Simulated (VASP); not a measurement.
**Run report: TiGe, phonon calculation (part 1 of 2)**

- system: TiGe (F-43m, 2 atoms in the cell)
- method: Kohn-Sham DFT of a periodic cell, PBEsol, VASP PAW PBE potentials, recommended, no spin polarisation (VASP 6.6.1)

It belongs to a series of runs on one base structure; here: zone-centre phonons at 3 GPa.

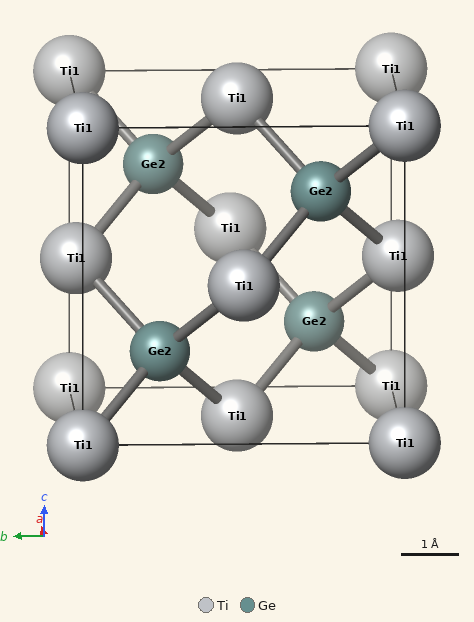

Fig. 1: The structure (ball-and-stick view of the cell 4 times as large as that of the calculation, set on its symmetry axes, seen at an oblique angle; atoms are numbered from 1 in the order of the input).

INCAR:
```
SYSTEM = TiGe
PREC = Accurate
ENCUT = 520
EDIFF = 1E-8
ISMEAR = 0
SIGMA = 0.01
LREAL = .False.
LASPH = .True.
NELM = 100
ALGO = Normal
ISIF = 2
LWAVE = .False.
LCHARG = .False.
GGA = PS
NBANDS = 20
IBRION = 8
NSW = 1
```

KPOINTS:
```
regular mesh
0
Gamma
  10 10 10
  0 0 0
```

POSCAR:
```
TiGe
1.0
    0.0000000000      2.8407445165      2.8407445165
    2.8407445165      0.0000000000      2.8407445165
    2.8407445165      2.8407445165      0.0000000000
Ti Ge
1 1
Direct
    0.0000000000      0.0000000000      0.0000000000
    0.2500000000      0.2500000000      0.2500000000
```

Command:
```bash
cat potpaw_PBE.64/Ti_sv/POTCAR potpaw_PBE.64/Ge_d/POTCAR > POTCAR
mpirun -np 1 vasp_std > vasp.out
```

OSZICAR:
```
N       E                     dE             d eps       ncg     rms          rms(c)
DAV:   1     0.234313953796E+03    0.23431E+03   -0.13544E+04  2032   0.278E+03
DAV:   2     0.158171018588E+02   -0.21850E+03   -0.21307E+03  1888   0.615E+02
DAV:   3    -0.132298085321E+02   -0.29047E+02   -0.28632E+02  2084   0.151E+02
DAV:   4    -0.150488614175E+02   -0.18191E+01   -0.18139E+01  2876   0.358E+01
DAV:   5    -0.150840823133E+02   -0.35221E-01   -0.35214E-01  2164   0.441E+00    0.108E+01
DAV:   6    -0.127345874295E+02    0.23495E+01   -0.13991E+01  2080   0.368E+01    0.601E+00
DAV:   7    -0.123499872824E+02    0.38460E+00   -0.48493E+00  2048   0.195E+01    0.268E+00
DAV:   8    -0.123235759600E+02    0.26411E-01   -0.49608E-01  2092   0.658E+00    0.129E+00
DAV:   9    -0.123055118213E+02    0.18064E-01   -0.87151E-02  2304   0.283E+00    0.355E-01
DAV:  10    -0.123051271665E+02    0.38465E-03   -0.13031E-02  2420   0.107E+00    0.118E-01
DAV:  11    -0.123048759190E+02    0.25125E-03   -0.22372E-03  2092   0.455E-01    0.714E-02
DAV:  12    -0.123048657577E+02    0.10161E-04   -0.98749E-05  2464   0.828E-02    0.396E-02
DAV:  13    -0.123048518214E+02    0.13936E-04   -0.41878E-05  2528   0.639E-02    0.839E-03
DAV:  14    -0.123048520057E+02   -0.18423E-06   -0.18583E-06  2392   0.121E-02    0.398E-03
DAV:  15    -0.123048519839E+02    0.21734E-07   -0.10778E-06  2120   0.905E-03    0.172E-03
DAV:  16    -0.123048519256E+02    0.58340E-07   -0.17009E-07  2304   0.398E-03    0.153E-04
DAV:  17    -0.123048519330E+02   -0.74479E-08   -0.40362E-09  1248   0.522E-04
   1 F= -.12304852E+02 E0= -.12304852E+02  d E =-.224535E-12
 Linear response reoptimize wavefunctions
DAV:   1    -0.123048519232E+02    0.97834E-08   -0.23026E-09  1532   0.514E-04
DAV:   2    -0.123048519232E+02    0.81855E-11   -0.14909E-10  1020   0.123E-04
 Linear response DOF=           2
 Linear response progress:
  Degree of freedom:   1/  2
       N       E                     dE             d eps       ncg     rms          rms(c)
RMM:   1    -0.668874844026E+00   -0.66887E+00    0.26731E+01  7124   0.112E+02
RMM:   2    -0.629158114983E+00    0.39717E-01   -0.50339E-01 13431   0.561E+00    0.266E-01
RMM:   3    -0.628075468323E+00    0.10826E-02   -0.40728E-02 14175   0.181E+00    0.120E-01
RMM:   4    -0.628844661289E+00   -0.76919E-03   -0.10873E-02 16344   0.675E-01    0.360E-02
RMM:   5    -0.629812711762E+00   -0.96805E-03   -0.21578E-03 16530   0.213E-01    0.282E-02
RMM:   6    -0.631067484302E+00   -0.12548E-02   -0.56350E-04 16073   0.103E-01    0.790E-03
RMM:   7    -0.631235002285E+00   -0.16752E-03   -0.12512E-04 17302   0.480E-02    0.383E-03
RMM:   8    -0.631325851355E+00   -0.90849E-04   -0.30184E-05 17366   0.233E-02    0.236E-03
RMM:   9    -0.631371775554E+00   -0.45924E-04   -0.84478E-06 17426   0.117E-02    0.149E-03
RMM:  10    -0.631418309903E+00   -0.46534E-04   -0.27994E-06 17204   0.624E-03    0.376E-04
RMM:  11    -0.631433192318E+00   -0.14882E-04   -0.16261E-06 17828   0.344E-03    0.902E-05
RMM:  12    -0.631432182779E+00    0.10095E-05   -0.89676E-07 17955   0.188E-03    0.608E-05
RMM:  13    -0.631432764063E+00   -0.58128E-06   -0.66697E-07 18164   0.120E-03    0.497E-05
RMM:  14    -0.631434919453E+00   -0.21554E-05   -0.42214E-07 17821   0.759E-04    0.122E-05
RMM:  15    -0.631434458728E+00    0.46072E-06   -0.26398E-07 17961   0.527E-04    0.156E-05
RMM:  16    -0.631434854276E+00   -0.39555E-06   -0.31249E-08 17971   0.365E-04    0.907E-06
RMM:  17    -0.631434829625E+00    0.24651E-07    0.13318E-08 17801   0.267E-04    0.151E-05
RMM:  18    -0.631434958730E+00   -0.12911E-06    0.36806E-08 17560   0.199E-04    0.144E-05
RMM:  19    -0.631435005938E+00   -0.47208E-07    0.50248E-08 17949   0.153E-04    0.149E-05
RMM:  20    -0.631435011076E+00   -0.51377E-08    0.46320E-08 17752   0.119E-04    0.147E-05
 Linear response progress:
  Degree of freedom:   2/  2
       N       E                     dE             d eps       ncg     rms          rms(c)
RMM:   1    -0.187577690369E+00   -0.18758E+00    0.11097E+01  8515   0.575E+01
RMM:   2    -0.197133893642E+00   -0.95562E-02   -0.14081E-02 13655   0.101E+00    0.133E-01
RMM:   3    -0.197469322237E+00   -0.33543E-03   -0.16142E-03 14963   0.336E-01    0.672E-02
RMM:   4    -0.197962724412E+00   -0.49340E-03   -0.24819E-04 15787   0.130E-01    0.154E-02
RMM:   5    -0.198016378144E+00   -0.53654E-04   -0.39941E-05 16587   0.439E-02    0.324E-03
RMM:   6    -0.198031374511E+00   -0.14996E-04   -0.11036E-05 17024   0.179E-02    0.179E-03
RMM:   7    -0.198030152060E+00    0.12225E-05   -0.35784E-06 17010   0.885E-03    0.120E-03
RMM:   8    -0.198026833896E+00    0.33182E-05   -0.12106E-06 17223   0.503E-03    0.238E-04
RMM:   9    -0.198027158465E+00   -0.32457E-06   -0.37547E-07 17702   0.280E-03    0.185E-04
RMM:  10    -0.198026622954E+00    0.53551E-06   -0.43976E-07 17930   0.158E-03    0.764E-05
RMM:  11    -0.198026438091E+00    0.18486E-06   -0.19497E-07 18283   0.910E-04    0.322E-05
RMM:  12    -0.198026487849E+00   -0.49758E-07   -0.32248E-07 17896   0.536E-04    0.251E-05
RMM:  13    -0.198026528659E+00   -0.40810E-07   -0.13586E-07 18183   0.332E-04    0.950E-06
RMM:  14    -0.198026523902E+00    0.47568E-08   -0.13166E-07 18235   0.205E-04    0.431E-06
RMM:  15    -0.198026520650E+00    0.32520E-08   -0.10874E-07 18073   0.131E-04    0.544E-06
RMM:  16    -0.198026522236E+00   -0.15857E-08   -0.58339E-08 18127   0.839E-05    0.520E-06
 Linear response finished
```

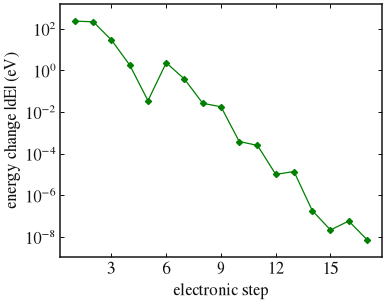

Fig. 2: Convergence of the self-consistent field: energy change |dE| against the electronic step. It takes 17 electronic steps. The density is held fixed in the first few steps, and dE rises again when its update begins.

Parts of OUTCAR:
```
SYSTEM = TiGe
   PREC = Accurate
   ENCUT = 520
   EDIFF = 1E-8
   ISMEAR = 0
   LREAL = .False.
   LASPH = .True.
   NELM = 100
   ISIF = 2
   GGA = PS
   IBRION = 8
   NSW = 1

 ion  position               nearest neighbor table
   1  0.000  0.000  0.000-   2 2.46   2 2.46   2 2.46   2 2.46
   2  0.250  0.250  0.250-   1 2.46   1 2.46   1 2.46   1 2.46

  LATTYP: Found a face centered cubic cell.
 ALAT       =     5.6814890330

  Lattice vectors:

 A1 = (   0.0000000000,   2.8407445165,   2.8407445165)
 A2 = (   2.8407445165,   0.0000000000,   2.8407445165)
 A3 = (   2.8407445165,   2.8407445165,   0.0000000000)

Analysis of symmetry for initial positions (statically):
=====================================================================
 Subroutine PRICEL returns:
 Original cell was already a primitive cell.

 Routine SETGRP: Setting up the symmetry group for a
 face centered cubic supercell.

 Subroutine GETGRP returns: Found 24 space group operations
 (whereof 24 operations were pure point group operations)
 out of a pool of 48 trial point group operations.

The static configuration has the point symmetry T_d .

Analysis of symmetry for dynamics (positions and initial velocities):
=====================================================================
 Subroutine PRICEL returns:
 Original cell was already a primitive cell.

 Routine SETGRP: Setting up the symmetry group for a
 face centered cubic supercell.

 Subroutine GETGRP returns: Found 24 space group operations
 (whereof 24 operations were pure point group operations)
 out of a pool of 48 trial point group operations.

The dynamic configuration has the point symmetry T_d .

 Subroutine INISYM returns: Found 24 space group operations
 (whereof 24 operations are pure point group operations),
 and found     1 'primitive' translations

----------------------------------------------------------------------------------------

                                     Primitive cell

  volume of cell :      45.8486

  direct lattice vectors                    reciprocal lattice vectors
     0.000000000  2.840744517  2.840744517    -0.176010196  0.176010196  0.176010196
     2.840744517  0.000000000  2.840744517     0.176010196 -0.176010196  0.176010196
     2.840744517  2.840744517  0.000000000     0.176010196  0.176010196 -0.176010196

  length of vectors
     4.017419422  4.017419422  4.017419422     0.304858603  0.304858603  0.304858603

  position of ions in fractional coordinates (direct lattice)
     0.000000000  0.000000000  0.000000000
     0.250000000  0.250000000  0.250000000

  ion indices of the primitive-cell ions
   primitive index   ion index
                 1           1
                 2           2

----------------------------------------------------------------------------------------

 KPOINTS: regular mesh

Automatic generation of k-mesh.
 Grid dimensions read from file:
 generate k-points for:   10   10   10

 Generating k-lattice:

  Cartesian coordinates                     Fractional coordinates (reciprocal lattice)
    -0.017601020  0.017601020  0.017601020     0.100000000  0.000000000  0.000000000
     0.017601020 -0.017601020  0.017601020     0.000000000  0.100000000  0.000000000
     0.017601020  0.017601020 -0.017601020     0.000000000  0.000000000  0.100000000

  Length of vectors
     0.030485860  0.030485860  0.030485860

  Shift w.r.t. Gamma in fractional coordinates (k-lattice)
     0.000000000  0.000000000  0.000000000

 Subroutine IBZKPT returns following result:
 ===========================================

 Found     47 irreducible k-points:

 Following reciprocal coordinates:
            Coordinates               Weight
  0.000000  0.000000  0.000000      1.000000
  0.100000  0.000000  0.000000      8.000000
  0.200000  0.000000  0.000000      8.000000
  0.300000  0.000000  0.000000      8.000000
  0.400000  0.000000  0.000000      8.000000
  0.500000  0.000000  0.000000      4.000000
  0.100000  0.100000  0.000000      6.000000
  0.200000  0.100000  0.000000     24.000000
  0.300000  0.100000  0.000000     24.000000
  0.400000  0.100000  0.000000     24.000000
  0.500000  0.100000  0.000000     24.000000
 -0.400000  0.100000  0.000000     24.000000
 -0.300000  0.100000  0.000000     24.000000
 -0.200000  0.100000  0.000000     24.000000
 -0.100000  0.100000  0.000000     12.000000
  0.200000  0.200000  0.000000      6.000000
  0.300000  0.200000  0.000000     24.000000
  0.400000  0.200000  0.000000     24.000000
  0.500000  0.200000  0.000000     24.000000
 -0.400000  0.200000  0.000000     24.000000
 -0.300000  0.200000  0.000000     24.000000
 -0.200000  0.200000  0.000000     12.000000
  0.300000  0.300000  0.000000      6.000000
  0.400000  0.300000  0.000000     24.000000
 [... further k-points ...]
   k-points           NKPTS =     47   k-points in BZ     NKDIM =     47   number of bands    NBANDS=     20
   number of dos      NEDOS =    301   number of ions     NIONS =      2
   total plane-waves  NPLWV =  27000
   dimension x,y,z NGX =    30 NGY =   30 NGZ =   30
   dimension x,y,z NGXF=    60 NGYF=   60 NGZF=   60
   ions per type =               1   1
   NGX,Y,Z   is equivalent  to a cutoff of  12.41, 12.41, 12.41 a.u.
   NGXF,Y,Z  is equivalent  to a cutoff of  24.83, 24.83, 24.83 a.u.
 SYSTEM =  TiGe
   PREC   = accura    normal or accurate (medium, high low for compatibility)
   ISTART =      0    job   : 0-new  1-cont  2-samecut
   ICHARG =      2    charge: 1-file 2-atom 10-const
   ISPIN  =      1    spin polarized calculation?
   LNONCOLLINEAR =      F non collinear calculations
   LSORBIT =      F    spin-orbit coupling
   LASPH  =      T    aspherical Exc in radial PAW
   ENCUT  =  520.0 eV  38.22 Ry    6.18 a.u.   7.47  7.47  7.47*2*pi/ulx,y,z
   NELM   =    100;   NELMIN=  2; NELMDL= -5     # of ELM steps
   EDIFF  = 0.1E-07   stopping-criterion for ELM
   LREAL  =      F    real-space projection
   EDIFFG = 0.1E-06   stopping-criterion for IOM
   NSW    =      1    number of steps for IOM
   IBRION =      8    ionic relax: 0-MD 1-quasi-New 2-CG
   NFREE  =      0    steps in history (QN), initial steepest desc. (CG)
   ISIF   =      2    stress and relaxation
   ISYM   =      2    0-nonsym 1-usesym 2-fastsym
   POTIM  = 0.5000    time-step for ionic-motion
   TEBEG  =    0.0;   TEEND  =   0.0 temperature during run
   PSTRESS=    0.0 pullay stress
   NELECT =      26.0000    total number of electrons
   NUPDOWN=      -1.0000    fix difference up-down
   EMIN   =  10.00;   EMAX   =-10.00  energy-range for DOS
   EFERMI =   0.00;   METHOD = LEGACY
   ISMEAR =     0;   SIGMA  =   0.01  broadening in eV -4-tet -1-fermi 0-gaus
   EFERMI_NEDOS =   21; number of points for ismear=-14 and -15
   IALGO  =     38    algorithm
   IMIX   =      4    mixing-type and parameters
     AMIX     =   0.40;   BMIX     =  1.00
     AMIX_MAG =   1.60;   BMIX_MAG =  1.00
  volume/ion in A,a.u.               =      22.92       154.70
  Fermi-wavevector in a.u.,A,eV,Ry     =   1.355056  2.560684 24.982686  1.836176
  Thomas-Fermi vector in A             =   2.482175
   LORBIT       =      0    0 simple, 1 ext, 2 COOP (PROOUT), +10 PAW based schemes
   GGA     = PS    functional components
   LHFCALC =     F    Hartree Fock is set to
   AEXX    =    0.0000 exact exchange contribution
   IVDW    =     0    specifies the selected vdW correction
   LEPSILON=     F    determine dielectric tensor
   LRPA    =     F    only Hartree local field effects (RPA)
 non-spin polarized calculation
 Gauss-broadening in eV      SIGMA  =   0.01
  energy-cutoff  :      520.00
```

The PBEsol phonon run behind this needed 9.4 min on one MPI rank of Intel Xeon Platinum 8488C (Sapphire Rapids). The host was shared, so the time is rough.
